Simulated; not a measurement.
# Sn3Mo2: one candidate of a structure search

Where does this trial cell of Sn3Mo2 go when cell and atoms are let free?

Method: DFT PBE, scalar-relativistic, plane waves, PAW.

## (1) The structure to begin with

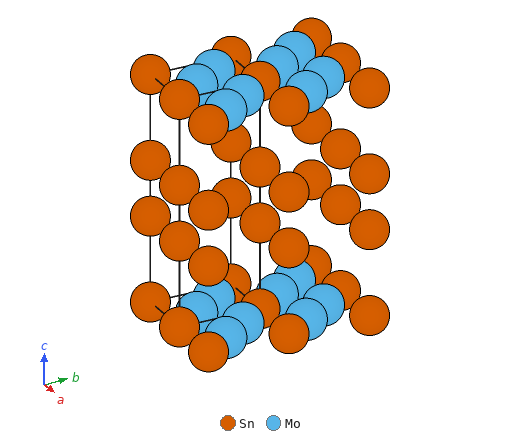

The starting structure, seen slightly off an axis (tin orange, molybdenum blue). 2×2×1 cells are drawn. Atoms on the faces are drawn again on the opposite ones.

As a file:

```
CELL_PARAMETERS angstrom
4.25102 0.00000 0.00000
-2.12551 3.68149 0.00000
0.00000 0.00000 8.74971
ATOMIC_POSITIONS crystal
Sn 0.00000 0.00000 0.62276
Sn 0.00000 0.00000 0.37724
Sn 0.00000 0.00000 0.00000
Mo 0.33333 0.66667 0.00000
Mo 0.66667 0.33333 0.00000
```

A structure generator made this guess: random cell by space group and Wyckoff sites (P6/mmm, No. 191). Its size is a rough estimate.

## (2) A first look at the guess

input.yaml

```yaml
crystal:
  lattice:
    - [4.25101942, 0.0, 0.0]
    - [-2.12550971, 3.68149081, 0.0]
    - [0.0, 0.0, 8.74970991]
  atoms:
    - { symbol: Sn, position: [0.0, 0.0, 0.62275741] }
    - { symbol: Sn, position: [0.0, 0.0, 0.37724259] }
    - { symbol: Sn, position: [0.0, 0.0, 0.0] }
    - { symbol: Mo, position: [0.33333333, 0.66666667, 0.0] }
    - { symbol: Mo, position: [0.66666667, 0.33333333, 0.0] }
basis:
  ecutwfc: 420
kpoints:
  mp_grid: { grid: [6, 6, 2] }
hamiltonian:
  xc: pbe
scf:
  occupations: { method: gaussian, width: 0.1 }
  lower_state_search: "off"
output:
  forces: true
  stress: true
  eigenvalues: true
```

Command:

```sh
$ dft run input.yaml --threads 1 --pin off --max-ram 2560MiB --backend cpu --events-out ev --progress --plain --runs-dir out
```

Standard output, shortened:

```text
Warning: RAYON_NUM_THREADS=1 ignored (pool sized by the plan → 1); use --threads N
[...]
Pseudopotentials: kind: paw
Pseudopotential: Sn, paw, valence charge 14, recommended cutoff 420 eV (normal), Sn.paw
Pseudopotential: Mo, paw, valence charge 14, recommended cutoff 420 eV (normal), Mo.paw
Functional definition: PBE
[...]
Crystal: 5 atoms, lattice volume = 136.934 Å³
Basis set: ecut = 420 eV, 2687 PW (Γ), exchange–correlation on 60×60×120 points (8 copies of the dense FFT grid, shifted against one another)
Bands: 42, of which v1, the nominal top of the filled ones, is band 35 counted from 1 (34 counted from 0)
Symmetry: 24 space group operations
Space group: P6/mmm (ITA 191), of the structure as read, at distance tolerance 5.2e-5 Å
k-points: 14 of 72
[...]
SCF iter   1: F=—  HF=-27972.662379 eV  |F-HF|=—  |Δ(HF+E_count)|=         —  Δρ=8.47e-3  dr2=1.34e-1  ethr=1.77e-3  ⟨swp⟩=6.3  Hψ=2416  notcnv=0
[...]
SCF iter   8: F=-27972.651701 eV  HF=-27972.651701 eV  |F-HF|=1.07e-8  |Δ(HF+E_count)|=   1.02e-7  Δρ=4.06e-6  dr2=3.38e-8  ethr=1.43e-10  ⟨swp⟩=9.9  Hψ=2585  notcnv=0
[...]
SCF converged after 8 iterations
Free energy (F): -27972.651701 eV
[...]
E sigma→0 (E₀):  -27972.640963 eV
Entropy (-TS):   -0.021476 eV (-4.295 meV/atom)
Fermi energy:    10.089263 eV
[...]
--- Forces (eV/Å), atoms counted from 1 ---
  atom   1  Sn    -0.00000000     0.00000000    13.27926898
  atom   2  Sn     0.00000000    -0.00000000   -13.27926898
  atom   3  Sn    -0.00000000     0.00000000     0.00000000
  atom   4  Mo    -0.00000000     0.00000000     0.00000000
  atom   5  Mo     0.00000000    -0.00000000    -0.00000000
[...]
--- Stress (GPa, compression-positive) ---
       34.842151       0.000000      -0.000000
        0.000000      34.842151       0.000000
       -0.000000       0.000000      29.293895
  P = ⅓ Tr σ = 32.9927 GPa (329.927 kbar)
--- Band table (eV; the first three rows and the last of 14) ---
[...]
```

Run time: 5.1 s. Hardware: 1 thread of Intel Xeon Platinum 8259CL at 2.50GHz (Skylake/Cascade Lake), shared host; peak memory 0.46 GiB.

Read-out: pressure 33.0 GPa, largest force 13.28 eV/Å, gap on this mesh none (metal). A guess like this is first relaxed loosely on the coarse mesh.

## (3) Coarse relaxation

Changes to input.yaml since step 2:

```diff
@@ -24 +24,6 @@
   eigenvalues: true
+relax:
+  adjacent_minimum: "off"
+  f_tol: 0.04
+  max_steps: 70
+  cell: { stress_tol: 0.4 }
```

Command:

```sh
$ dft run input.yaml --threads 1 --pin off --max-ram 2560MiB --backend cpu --events-out ev --progress --plain --runs-dir out
```

Standard output:

```text
Warning: RAYON_NUM_THREADS=1 ignored (pool sized by the plan → 1); use --threads N
Engine: dft, x86_64-unknown-linux-gnu
[... 4 set-up lines as earlier in the session ...]
  parameter kappa = 0.804
  parameter beta = 0.06672455060314922
  exchange = pbe_x(kappa = kappa, mu = beta*pi^2/3)
  correlation = pbe_c(beta = beta)
Crystal: 5 atoms, lattice volume = 136.934 Å³
Basis set: ecut = 420 eV, 2687 PW (Γ), exchange–correlation on 60×60×120 points (8 copies of the dense FFT grid, shifted against one another)
Bands: 42, of which v1, the nominal top of the filled ones, is band 35 counted from 1 (34 counted from 0)
[... 2 set-up lines as earlier in the session ...]
k-points: 14 of 72
Non-local potential: Sn, projectors of the file, l = 0: 2, l = 1: 2, l = 2: 2, l = 3: 2
Non-local potential: Mo, projectors of the file, l = 0: 3, l = 1: 2, l = 2: 2, l = 3: 1
PAW form: soft (Blöchl's): semilocal exchange-correlation on the pseudo side does not see the compensation charge
PAW one-centre angular grid: Sn, 590 points (default); XC on 64 Gauss nodes
PAW one-centre angular grid: Mo, 590 points (default); XC on 64 Gauss nodes
Initial density: superposition of atomic densities (neutral atoms: chi_scale 0, normalization atom), corrected by the library's trained network
Initial wavefunctions: pseudopotential atomic-orbital guess
Functional: x = pbe(κ = 0.804, μ = 0.2195149727645171), c = pbe(β = 0.06672455060314922)
SCF iter   1: F=—  HF=-27972.662380 eV  |F-HF|=—  |Δ(HF+E_count)|=         —  Δρ=8.47e-3  dr2=1.34e-1  ethr=1.77e-3  ⟨swp⟩=6.2  Hψ=2412  notcnv=0
preconditioner: auto → Kerker (q_TF=auto, 2.440 Å⁻¹)  [metal: Δε(μ)=0.049 eV  Ē_g=15.478 eV  σ=0.100 eV  W_gap=0.27  n_scr=36 (ndim 8)  ℏωp=23.3 eV  f_vac=0.003  D(μ)=4.42/eV (n_scr^D=36)]
SCF iter   2: F=—  HF=-27972.653750 eV  |F-HF|=—  |Δ(HF+E_count)|=   8.63e-3  Δρ=4.89e-3  dr2=4.00e-2  ethr=1.92e-4  ⟨swp⟩=1.1  Hψ=702  notcnv=0
SCF iter   3: F=—  HF=-27972.651593 eV  |F-HF|=—  |Δ(HF+E_count)|=   2.16e-3  Δρ=9.06e-4  dr2=1.80e-3  ethr=5.71e-5  ⟨swp⟩=2.0  Hψ=697  notcnv=0
SCF iter   4: F=—  HF=-27972.651736 eV  |F-HF|=—  |Δ(HF+E_count)|=   1.43e-4  Δρ=3.54e-4  dr2=3.49e-4  ethr=2.57e-6  ⟨swp⟩=2.0  Hψ=814  notcnv=0
SCF iter   5: F=—  HF=-27972.651712 eV  |F-HF|=—  |Δ(HF+E_count)|=   2.33e-5  Δρ=1.36e-4  dr2=5.31e-5  ethr=4.99e-7  ⟨swp⟩=2.0  Hψ=814  notcnv=0
SCF iter   6: F=—  HF=-27972.651700 eV  |F-HF|=—  |Δ(HF+E_count)|=   1.29e-5  Δρ=4.05e-5  dr2=5.35e-6  ethr=7.59e-8  ⟨swp⟩=2.0  Hψ=727  notcnv=0
SCF iter   7: F=—  HF=-27972.651701 eV  |F-HF|=—  |Δ(HF+E_count)|=   1.45e-6  Δρ=1.12e-5  dr2=4.68e-7  ethr=7.64e-9  ⟨swp⟩=2.0  Hψ=733  notcnv=0
SCF iter   8: F=-27972.651701 eV  HF=-27972.651701 eV  |F-HF|=1.09e-8  |Δ(HF+E_count)|=   1.02e-7  Δρ=4.08e-6  dr2=3.40e-8  ethr=1.43e-10  ⟨swp⟩=9.9  Hψ=2591  notcnv=0
SCF 1 converged in 8 iterations: F = -27972.651701 eV  dr2 = 3.40e-8
relax step   1: F+E_penalty+E_count = -27972.65170108 eV  Δ(F+E_penalty+E_count) = +0.000e0 eV  max|allowed force component| = 1.328e1 eV/Å  Δτ_max = 0.0000 Å  P = +32.993 GPa  Ω = 136.934 Å³  (8 SCF iters, dr2 threshold 1.00e-7 eV, accepted)
Crystal: 5 atoms, lattice volume = 147.209 Å³
Basis set: ecut = 420 eV, 2951 PW (Γ), exchange–correlation on 60×60×120 points (8 copies of the dense FFT grid, shifted against one another)
Initial density: handed on by an earlier stage of this run
Initial wavefunctions: those handed on with the density
iter 1 solved again at ethr=2.86e-4 eV; its pass at ethr=3.10e-3 eV (dr2=2.00e-1 eV) is discarded
SCF iter   1: F=—  HF=-27977.094012 eV  |F-HF|=—  |Δ(HF+E_count)|=         —  Δρ=8.31e-3  dr2=2.00e-1  ethr=2.86e-4  ⟨swp⟩=1.0  Hψ=2952  notcnv=0
preconditioner: auto → LDOS  [metal: Δε(μ)=0.061 eV  Ē_g=15.091 eV  σ=0.100 eV  W_gap=0.33  n_scr=36 (ndim 8)  ℏωp=22.5 eV  f_vac=0.024  D(μ)=4.36/eV (n_scr^D=36)  β→1.0]
SCF iter   2: F=—  HF=-27977.069637 eV  |F-HF|=—  |Δ(HF+E_count)|=   2.44e-2  Δρ=7.61e-3  dr2=1.16e-1  ethr=2.85e-4  ⟨swp⟩=3.1  Hψ=1208  notcnv=0
SCF iter   3: F=—  HF=-27977.041378 eV  |F-HF|=—  |Δ(HF+E_count)|=   2.83e-2  Δρ=1.51e-3  dr2=6.44e-3  ethr=1.66e-4  ⟨swp⟩=2.2  Hψ=1132  notcnv=0  defer=12
SCF iter   4: F=—  HF=-27977.041167 eV  |F-HF|=—  |Δ(HF+E_count)|=   2.11e-4  Δρ=4.23e-4  dr2=3.11e-4  ethr=9.20e-6  ⟨swp⟩=2.0  Hψ=965  notcnv=0  defer=12
SCF iter   5: F=—  HF=-27977.041333 eV  |F-HF|=—  |Δ(HF+E_count)|=   1.66e-4  Δρ=1.38e-4  dr2=6.08e-5  ethr=4.44e-7  ⟨swp⟩=2.0  Hψ=947  notcnv=0  defer=12
SCF iter   6: F=—  HF=-27977.041343 eV  |F-HF|=—  |Δ(HF+E_count)|=   9.19e-6  Δρ=3.74e-5  dr2=1.83e-6  ethr=8.69e-8  ⟨swp⟩=2.0  Hψ=933  notcnv=0  defer=12
SCF iter   7: F=-27977.041344 eV  HF=-27977.041344 eV  |F-HF|=2.00e-8  |Δ(HF+E_count)|=   1.62e-6  Δρ=1.06e-5  dr2=1.20e-7  ethr=7.14e-10  ⟨swp⟩=9.3  Hψ=2625  notcnv=0
SCF 2 converged in 7 iterations: F = -27977.041344 eV  dr2 = 1.20e-7
relax step   2: F+E_penalty+E_count = -27977.04134433 eV  Δ(F+E_penalty+E_count) = -4.390e0 eV  max|allowed force component| = 3.117e0 eV/Å  Δτ_max = 0.1949 Å  P = +14.920 GPa  Ω = 147.209 Å³  energy of the carried Pulay correction = -4.723e-3 eV  (7 SCF iters, dr2 threshold 5.00e-7 eV, accepted)
Crystal: 5 atoms, lattice volume = 159.697 Å³
Basis set: ecut = 420 eV, 3155 PW (Γ), exchange–correlation on 60×60×120 points (8 copies of the dense FFT grid, shifted against one another)
iter 1 solved again at ethr=2.41e-4 eV; its pass at ethr=3.10e-3 eV (dr2=1.68e-1 eV) is discarded
SCF iter   1: F=—  HF=-27978.460556 eV  |F-HF|=—  |Δ(HF+E_count)|=         —  Δρ=5.46e-3  dr2=1.69e-1  ethr=2.41e-4  ⟨swp⟩=1.0  Hψ=3281  notcnv=0
preconditioner: auto → LDOS  [insulator: Δε(μ)=0.145 eV  Ē_g=14.807 eV  σ=0.100 eV  W_gap=0.66  n_scr=36 (ndim 8)  ℏωp=21.6 eV  f_vac=0.052  D(μ)=3.22/eV (n_scr^D=22)  ε∞_Penn≈3.1  β→1.0]
SCF iter   2: F=—  HF=-27978.450358 eV  |F-HF|=—  |Δ(HF+E_count)|=   1.02e-2  Δρ=4.31e-3  dr2=7.85e-2  ethr=2.41e-4  ⟨swp⟩=2.3  Hψ=1069  notcnv=0
SCF iter   3: F=—  HF=-27978.438119 eV  |F-HF|=—  |Δ(HF+E_count)|=   1.22e-2  Δρ=8.87e-4  dr2=3.16e-3  ethr=1.12e-4  ⟨swp⟩=2.0  Hψ=1126  notcnv=0  defer=9
SCF iter   4: F=—  HF=-27978.437403 eV  |F-HF|=—  |Δ(HF+E_count)|=   7.16e-4  Δρ=2.57e-4  dr2=1.52e-4  ethr=4.51e-6  ⟨swp⟩=2.0  Hψ=970  notcnv=0  defer=9
SCF iter   5: F=—  HF=-27978.437484 eV  |F-HF|=—  |Δ(HF+E_count)|=   8.06e-5  Δρ=7.12e-5  dr2=1.57e-5  ethr=2.17e-7  ⟨swp⟩=2.1  Hψ=763  notcnv=0  defer=9
SCF iter   6: F=—  HF=-27978.437492 eV  |F-HF|=—  |Δ(HF+E_count)|=   7.92e-6  Δρ=4.27e-5  dr2=3.88e-6  ethr=2.24e-8  ⟨swp⟩=2.0  Hψ=805  notcnv=0  defer=9
SCF iter   7: F=-27978.437490 eV  HF=-27978.437491 eV  |F-HF|=6.14e-8  |Δ(HF+E_count)|=   1.17e-6  Δρ=8.72e-6  dr2=2.30e-7  ethr=7.14e-10  ⟨swp⟩=7.8  Hψ=2877  notcnv=0
SCF 3 converged in 7 iterations: F = -27978.437490 eV  dr2 = 2.30e-7
relax step   3: F+E_penalty+E_count = -27978.43749048 eV  Δ(F+E_penalty+E_count) = -1.396e0 eV  max|allowed force component| = 2.235e0 eV/Å  Δτ_max = 0.0706 Å  P = +3.870 GPa  Ω = 159.697 Å³  energy of the carried Pulay correction = -1.003e-2 eV  (7 SCF iters, dr2 threshold 5.00e-7 eV, accepted)
[... 12 lines left out ...]
relax step   4: F+E_penalty+E_count = -27978.77750214 eV  Δ(F+E_penalty+E_count) = -3.400e-1 eV  max|allowed force component| = 1.261e0 eV/Å  Δτ_max = 0.0842 Å  P = +0.664 GPa  Ω = 163.899 Å³  energy of the carried Pulay correction = -1.171e-2 eV  (7 SCF iters, dr2 threshold 5.00e-7 eV, accepted)
[... 12 lines left out ...]
relax step   5: F+E_penalty+E_count = -27978.97883285 eV  Δ(F+E_penalty+E_count) = -2.013e-1 eV  max|allowed force component| = 1.544e-1 eV/Å  Δτ_max = 0.1876 Å  P = -0.504 GPa  Ω = 172.158 Å³  energy of the carried Pulay correction = -1.489e-2 eV  (7 SCF iters, dr2 threshold 5.00e-7 eV, accepted)
[... 11 lines left out ...]
relax step   6: F+E_penalty+E_count = -27978.99156291 eV  Δ(F+E_penalty+E_count) = -1.273e-2 eV  max|allowed force component| = 2.187e-2 eV/Å  Δτ_max = 0.0018 Å  P = -0.093 GPa  Ω = 169.946 Å³  energy of the carried Pulay correction = -1.406e-2 eV  (6 SCF iters, dr2 threshold 5.00e-7 eV, accepted)
Basis set: ecut = 420 eV, 3311 PW (Γ), exchange–correlation on 64×64×120 points (8 copies of the dense FFT grid, shifted against one another)
Initial wavefunctions: pseudopotential atomic-orbital guess (no wavefunctions were taken with the density)
iter 1 solved again at ethr=1.30e-7 eV; its pass at ethr=3.10e-3 eV (dr2=9.11e-5 eV) is discarded
SCF iter   1: F=—  HF=-27979.002540 eV  |F-HF|=—  |Δ(HF+E_count)|=         —  Δρ=2.98e-4  dr2=1.29e-5  ethr=1.30e-7  ⟨swp⟩=4.1  Hψ=4073  notcnv=0
preconditioner: auto → LDOS  [metal: Δε(μ)=0.039 eV  Ē_g=14.694 eV  σ=0.100 eV  W_gap=0.21  n_scr=36 (ndim 8)  ℏωp=20.9 eV  f_vac=0.126  D(μ)=3.25/eV (n_scr^D=22)  β→1.0]
SCF iter   2: F=—  HF=-27979.003335 eV  |F-HF|=—  |Δ(HF+E_count)|=   7.94e-4  Δρ=3.82e-5  dr2=5.07e-6  ethr=1.84e-8  ⟨swp⟩=2.0  Hψ=970  notcnv=0
SCF iter   3: F=—  HF=-27979.003338 eV  |F-HF|=—  |Δ(HF+E_count)|=   2.94e-6  Δρ=1.28e-5  dr2=4.78e-7  ethr=7.24e-9  ⟨swp⟩=2.0  Hψ=948  notcnv=0
SCF iter   4: F=—  HF=-27979.003338 eV  |F-HF|=—  |Δ(HF+E_count)|=   1.97e-8  Δρ=2.01e-6  dr2=8.13e-9  ethr=6.83e-10  ⟨swp⟩=2.0  Hψ=925  notcnv=0
SCF iter   5: F=-27979.003338 eV  HF=-27979.003338 eV  |F-HF|=1.82e-10  |Δ(HF+E_count)|=   3.27e-9  Δρ=4.10e-7  dr2=4.13e-10  ethr=4.57e-12  ⟨swp⟩=6.4  Hψ=2268  notcnv=0
SCF 7 converged in 5 iterations: F = -27979.003338 eV  dr2 = 4.13e-10
relax step   7: F+E_penalty+E_count = -27979.00333758 eV  Δ(F+E_penalty+E_count) = -1.177e-2 eV  max|allowed force component| = 2.415e-2 eV/Å  Δτ_max = 0.0000 Å  P = -0.068 GPa  Ω = 169.946 Å³  stress off target by 1.50e-1 GPa  SCF on the basis re-selected at this cell (its energy is not comparable with the rows above)  (5 SCF iters)
basis re-selected at this cell: Δ(F+E_penalty+E_count) = -1.177e-2 eV, ΔP = +0.025 GPa vs the last step (what re-selecting the basis moved, of the pressure what is left beyond the Pulay correction that the steps carried, after the strain that the cell walked since its last selection, with what the two solves' SCF thresholds leave and, on support functions, any second-order correction that the steps lacked; it is no measure of the basis error at this ecutwfc). The dense FFT grid was sized anew with the basis: this SCF ran on 32×32×60 points, the steps before it on 30×30×60, so part of this shift can come from that change (see relax.cell in the input reference). This SCF's stress stands 1.50e-1 GPa from its target on what of the cell is left free (relax.cell.stress_tol is 4.00e-1 GPa) and its largest allowed force component is 2.41e-2 eV/Å (relax.f_tol is 4.00e-2 eV/Å): within both
SCF converged after 5 iterations
Free energy (F): -27979.003338 eV
Harris-Foulkes:  -27979.003338 eV  (|F-HF|=1.82e-10)
Internal energy: -27978.987086 eV  (E = F + TS)
E sigma→0 (E₀):  -27978.995212 eV
Entropy (-TS):   -0.016251 eV (-3.250 meV/atom)
Fermi energy:    7.813615 eV
--- Per-component energies (eV) ---
  E_band       = -845.283832
  E_kinetic    = 1437.134875
  E_local      = -9235.556848  (includes V_loc(G=0)·N_el)
  E_nonlocal   = 191.744173
  E_hartree    = 4425.111059
  E_xc         = -1509.726453
  E_vxc        = -738.973825  (∫ρ·V_xc dr)
  E_paw        = -18809.414250  (= ΣΔE_a)
  E_vpaw       = -1349.853293  (= ΣTr[D̂ρ^β])
  E_aug_tail   = 0.000098  (compensation charges beyond the density's cutoff)
  E_ewald      = -4478.279742
  E_smearing   = -0.016251  (= −TS)
  E_closure    = 0.000000  (closes the sum)
  Σ components = -27979.003338   (vs F -27979.003338, Δ=0.00e0)
--- Forces (eV/Å), atoms counted from 1 ---
  atom   1  Sn    -0.00000000    -0.00000000     0.02414690
  atom   2  Sn     0.00000000     0.00000000    -0.02414690
  atom   3  Sn     0.00000000    -0.00000000     0.00000000
  atom   4  Mo    -0.00000000     0.00000000     0.00000000
  atom   5  Mo    -0.00000000    -0.00000000    -0.00000000
  max |Σ_I F_I| component: 3.70e-17 eV/Å
--- Stress (GPa, compression-positive) ---
       -0.026902       0.000000       0.000000
        0.000000      -0.026902       0.000000
        0.000000       0.000000      -0.150278
  P = ⅓ Tr σ = -0.0680 GPa (-0.680 kbar)
--- Band table (eV; the first three rows and the last of 14) ---
  k-point 0: bands = ["-53.0749", "-52.8880", "-27.3937", "-27.3937", "-27.2874", "-27.1151", "-26.7194", "-26.7194", "-14.2107", "-14.0736", "-14.0736", "-14.0707", "-14.0707", "-14.0678", "-14.0678", "-14.0522", "-14.0522", "-14.0439", "-13.4717", "-13.4012", "-13.4012", "-13.3665", "-13.3665", "-1.9493", "0.5444", "0.8074", "4.3182", "4.3182", "5.9204", "6.3959", "6.3959", "6.7921", "7.1173", "7.1173", "8.1561", "8.1561", "8.7496", "8.8492", "9.1412", "9.1412", "10.4144", "10.4144"]
  k-point 1: bands = ["-53.0749", "-52.8880", "-27.3937", "-27.3937", "-27.2874", "-27.1151", "-26.7194", "-26.7194", "-14.1365", "-14.1293", "-14.0788", "-14.0788", "-14.0735", "-14.0735", "-14.0709", "-14.0709", "-14.0407", "-14.0407", "-13.4605", "-13.4018", "-13.4018", "-13.3665", "-13.3665", "-1.8823", "-0.2249", "2.0831", "4.3232", "4.3232", "4.4619", "6.3955", "6.3955", "6.9621", "7.1174", "7.1174", "8.0019", "8.0019", "8.7516", "9.6393", "9.6393", "9.8507", "10.0193", "10.0193"]
  k-point 2: bands = ["-53.0639", "-52.8992", "-27.4083", "-27.3600", "-27.2774", "-27.1254", "-26.7549", "-26.7026", "-14.2101", "-14.0736", "-14.0727", "-14.0707", "-14.0698", "-14.0682", "-14.0679", "-14.0525", "-14.0523", "-14.0434", "-13.4669", "-13.4015", "-13.4005", "-13.3785", "-13.3728", "-1.7477", "0.6345", "0.9642", "3.7927", "4.4421", "6.0599", "6.1559", "6.2001", "6.7798", "6.9499", "7.1075", "8.0401", "8.4315", "8.4450", "8.6402", "8.9676", "9.3402", "9.4609", "10.2473"]
  k-point 13: bands = ["-52.9820", "-52.9820", "-27.4904", "-27.2018", "-27.2018", "-27.0571", "-27.0571", "-26.6165", "-14.1333", "-14.1275", "-14.0799", "-14.0799", "-14.0713", "-14.0713", "-14.0688", "-14.0688", "-14.0415", "-14.0415", "-13.4424", "-13.4124", "-13.4124", "-13.4009", "-13.4009", "-1.0059", "0.2899", "2.8187", "4.2185", "4.4855", "4.4855", "5.9478", "5.9478", "6.4268", "6.4782", "6.4782", "7.1935", "7.1935", "7.4455", "7.8983", "7.8983", "9.5853", "9.7640", "9.7640"]
--- Relaxed structure (6 steps of the walk, 6 accepted, 1 SCFs on fresh bases) ---
  F+E_penalty+E_count = -27979.00333758 eV   max|allowed force component| = 2.415e-2 eV/Å   (the final SCF, on the basis selected at the relaxed cell)
  cell:  # Å, volume = 169.9458 Å³
    - [4.684971566163314, 5.509103812187737e-33, -9.745672133164755e-18]
    - [-2.342485783081657, 4.057304392305198, 4.872836066582378e-18]
    - [-2.00591424349926e-17, 2.7244744496124204e-33, 8.940583041013497]
  atoms:
    - { symbol: Sn, position: [-2.3467961952657917e-18, -6.277663187643638e-35, 0.6843765780565773] }
    - { symbol: Sn, position: [2.3467961952657894e-18, -8.021458517544643e-35, 0.3156234219434226] }
    - { symbol: Sn, position: [2.3510356140116626e-33, -1.8484230496950727e-34, 6.344341904160093e-19] }
    - { symbol: Mo, position: [0.3333333333333333, 0.6666666666666666, 6.344341904160092e-19] }
    - { symbol: Mo, position: [0.6666666666666666, 0.3333333333333333, 6.3443419041600935e-19] }
```

Run time: 37 s. Hardware: 1 thread of Intel Xeon Platinum 8259CL at 2.50GHz (Skylake/Cascade Lake), shared host; peak memory 0.51 GiB.

The steps of the relaxation:

```csv
step,E - E(step 1) (eV/cell),largest force component (eV/Å),pressure (GPa),volume (Å³)
1,0.0000,13.2793,32.99,136.93
2,-4.3896,3.1171,14.92,147.21
3,-5.7858,2.2352,3.87,159.70
4,-6.1258,1.2610,0.66,163.90
5,-6.3271,0.1544,-0.50,172.16
6,-6.3399,0.0219,-0.09,169.95
7,-6.3516,0.0241,-0.07,169.95
```

Step 1 is the start. Step 7 repeats the geometry before it on a plane-wave basis chosen anew for that cell, so its energy need not be comparable with the rows above.

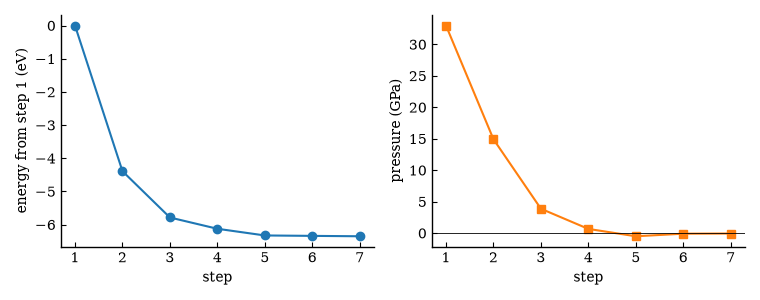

Energy and pressure along the relaxation.

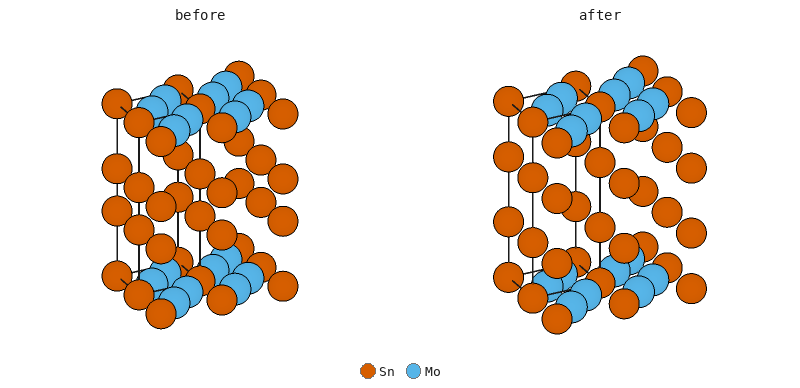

The structure before (left) and after (right) the relaxation, drawn at the same scale.

|  | before | after | change |
| --- | --- | --- | --- |
| a (Å) | 4.251 | 4.685 | +10.2 % |
| b (Å) | 4.251 | 4.685 | +10.2 % |
| c (Å) | 8.750 | 8.941 | +2.2 % |
| volume (Å³/atom) | 27.39 | 33.99 | +24.1 % |
| shortest distance (Å) | 2.148 | 2.705 | +25.9 % |
| space group (0.01 Å) | P6/mmm | P6/mmm | same |

The run keeps the 24 symmetry operations of the start, so it could not have lowered the symmetry.

(Part 1 of 2 ends here.)
